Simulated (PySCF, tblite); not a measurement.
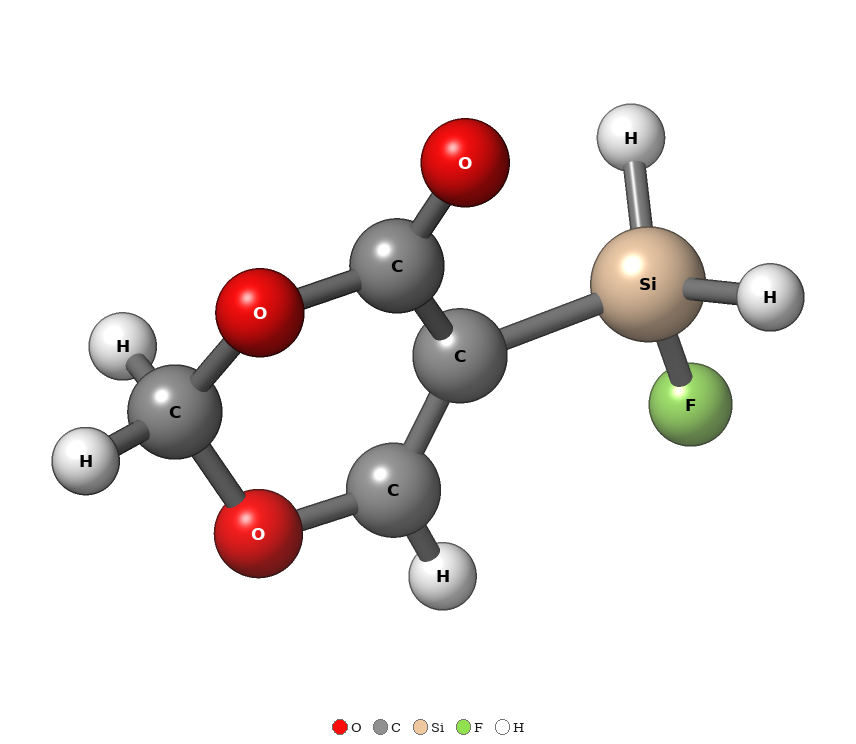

The picture shows a molecular structure as a ball-and-stick model.

The geometry was computed by an optimisation with GFN2-xTB. A GFN2-xTB frequency run at this geometry shows a minimum.

> Give the formula.

C₄H₅FO₃Si, 14 atoms: 4 carbon, 5 hydrogen, 1 fluorine, 3 oxygen and 1 silicon.

> Name some functional groups or characteristic bonds that it holds.

Among them: ether, ester, alkene, Si–H bond.

The parts below concern this one geometry. Atoms keep their numbers from picture to picture.

### Geometry

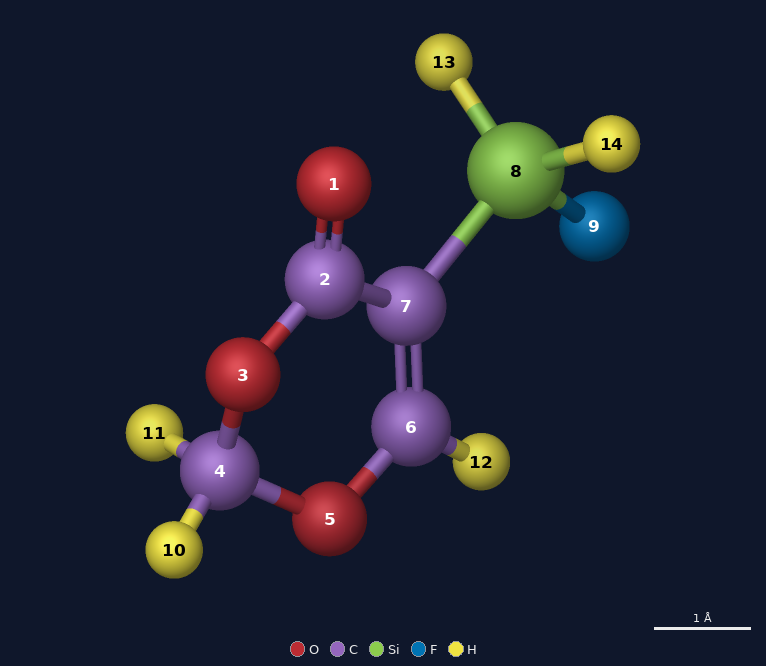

Atoms carry their numbers in the input. A GFN2-xTB frequency run at this geometry shows a minimum.

What are the angles O1–C2–O3, C2–C7–C6, C2–C7–Si8, O3–C2–C7, O3–C4–O5, O3–C4–H10, O3–C4–H11, O5–C4–H10, C7–Si8–H13, C7–Si8–H14, F9–Si8–H13, F9–Si8–H14?

| angle | degrees |
| --- | --- |
| O1–C2–O3 | 120.1 |
| C2–C7–C6 | 117.5 |
| C2–C7–Si8 | 114.2 |
| O3–C2–C7 | 116.7 |
| O3–C4–O5 | 114.7 |
| O3–C4–H10 | 107.0 |
| O3–C4–H11 | 109.1 |
| O5–C4–H10 | 107.4 |
| C7–Si8–H13 | 111.1 |
| C7–Si8–H14 | 113.0 |
| F9–Si8–H13 | 105.7 |
| F9–Si8–H14 | 105.3 |

### Excitation

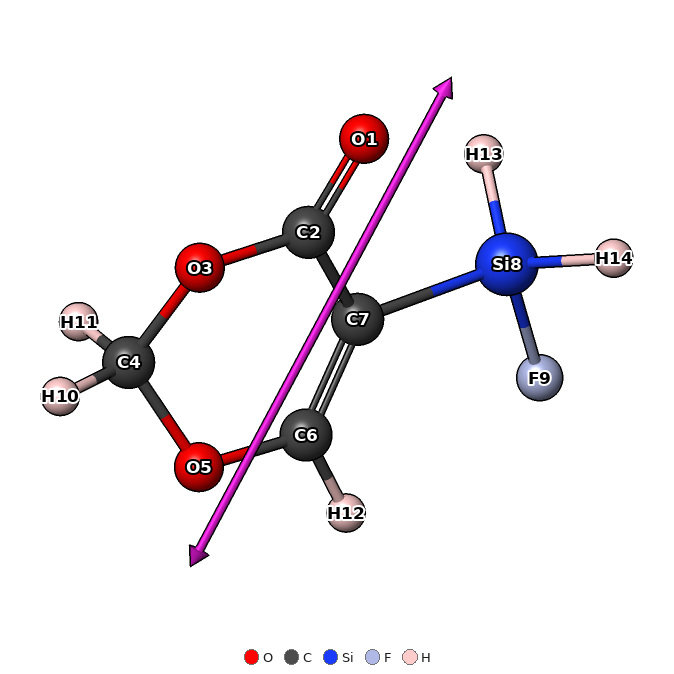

The double arrow shows the direction of the transition dipole to excited singlet state 2 (its length means nothing). A GFN2-xTB frequency run at this geometry shows a minimum. Method: TDDFT PBE0/def2-SVPD, vertical, gas phase, core orbitals frozen in the response (PySCF 2.14.0).

> How is the transition polarised?

Nearly parallel to the C6–C7 bond.

> Where does the transition lie, and how strong is it?

5.45 eV (228 nm), oscillator strength 0.13, mainly HOMO → LUMO (weight 0.89); transition dipole 2.54 D.

### NMR shielding

The questions are on isotropic NMR shieldings of the H atoms. A GFN2-xTB frequency run at this geometry shows a minimum. Level of theory: GIAO PBE0/pcSseg-1 NMR shielding, non-relativistic, gas phase (PySCF 2.14.0).

> Which H atom is the most shielded (lowest chemical shift)?

H13 (26.27 ppm).

> Which H atom is the least shielded (highest chemical shift)?

H12 (24.35 ppm).

> How wide is the range of H shifts?

1.92 ppm.

Give the isotropic NMR shieldings of the H atoms atom by atom.

```csv
atom,σ (ppm)
H10,25.71
H11,25.87
H12,24.35
H13,26.27
H14,26.25
```

### Polarisability

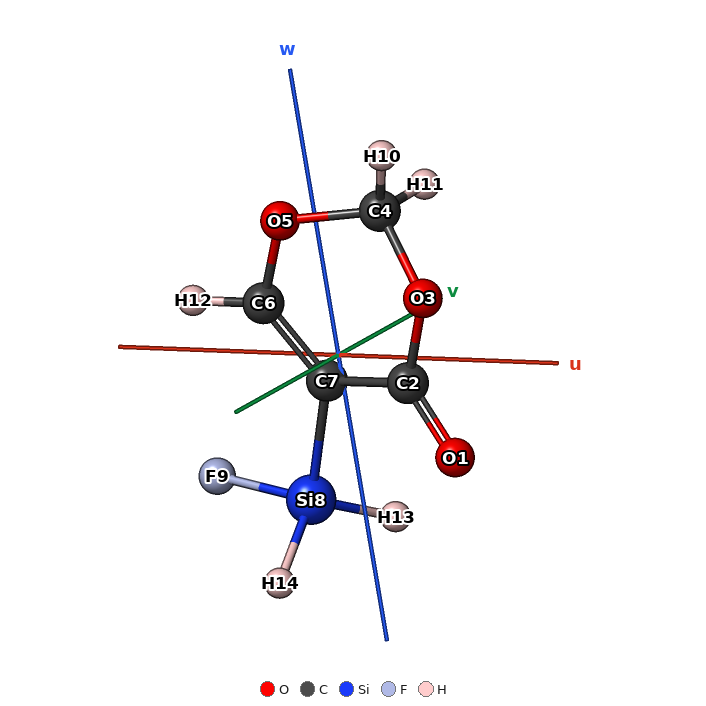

The lines u, v and w are the principal axes of the static dipole polarisability. A GFN2-xTB frequency run at this geometry shows a minimum. Computed with PBE0/def2-SVPD (PySCF 2.14.0).

> Along which axis is the molecule most polarisable, and along which least?

Most along w, least along v.

> Give the three principal values.

u 79.3, v 58.6, w 99.9 bohr³; mean 79.3, anisotropy 35.8 bohr³.

### Ring current

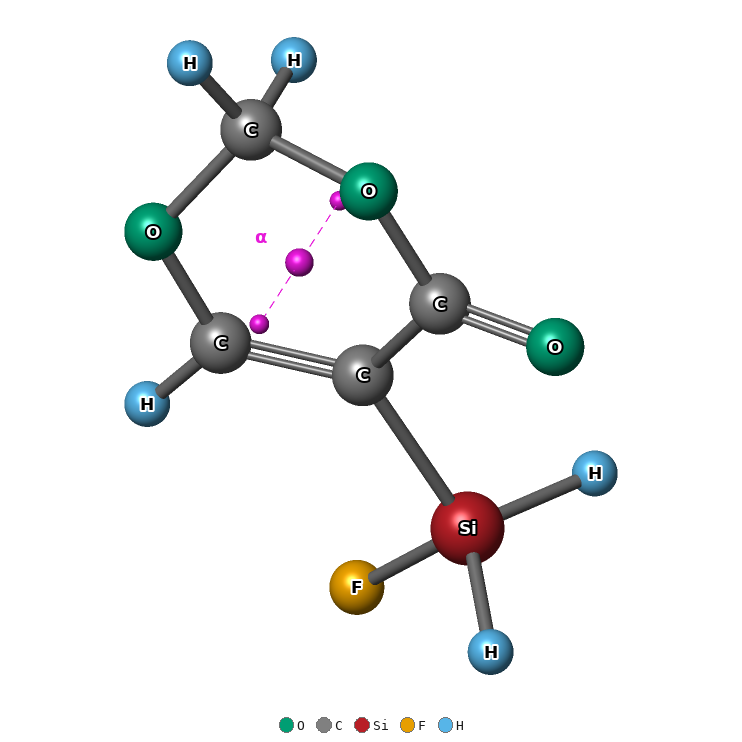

The small points mark where nucleus-independent chemical shifts (NICS) were computed: at the centre of each lettered ring and 1 Å above and below it. A GFN2-xTB frequency run at this geometry shows a minimum. Level of theory: GIAO PBE0/pcSseg-1 NMR shielding, non-relativistic, gas phase (PySCF 2.14.0).

Give NICS(0), NICS(1) and the out-of-plane component NICS(1)zz for each ring (means of the two sides).

| ring | members | NICS(0) | NICS(1) | NICS(1)zz |
| --- | --- | --- | --- | --- |
| α | C4O2 | −0.6 | −1.9 | 0.9 |

Values in ppm.

> What do the values say about the ring currents?

Ring α: weak, as in a non-aromatic ring. NICS is one index among several.

The geometry is semi-empirical. Around Si such bond lengths and angles can be off by a tenth of an ångström or more and by several degrees, and values that hang on the shape move with them.

Wall-clock times with 14 atoms in the input: PBE0/pcSseg-1 NMR shielding in PySCF, 53 s; TDDFT PBE0/def2-SVPD in PySCF, 98 s. They ran on one thread of Arm Neoverse N1. This isn't a like-for-like benchmark. The hosts were shared with other jobs, which can slow a run.
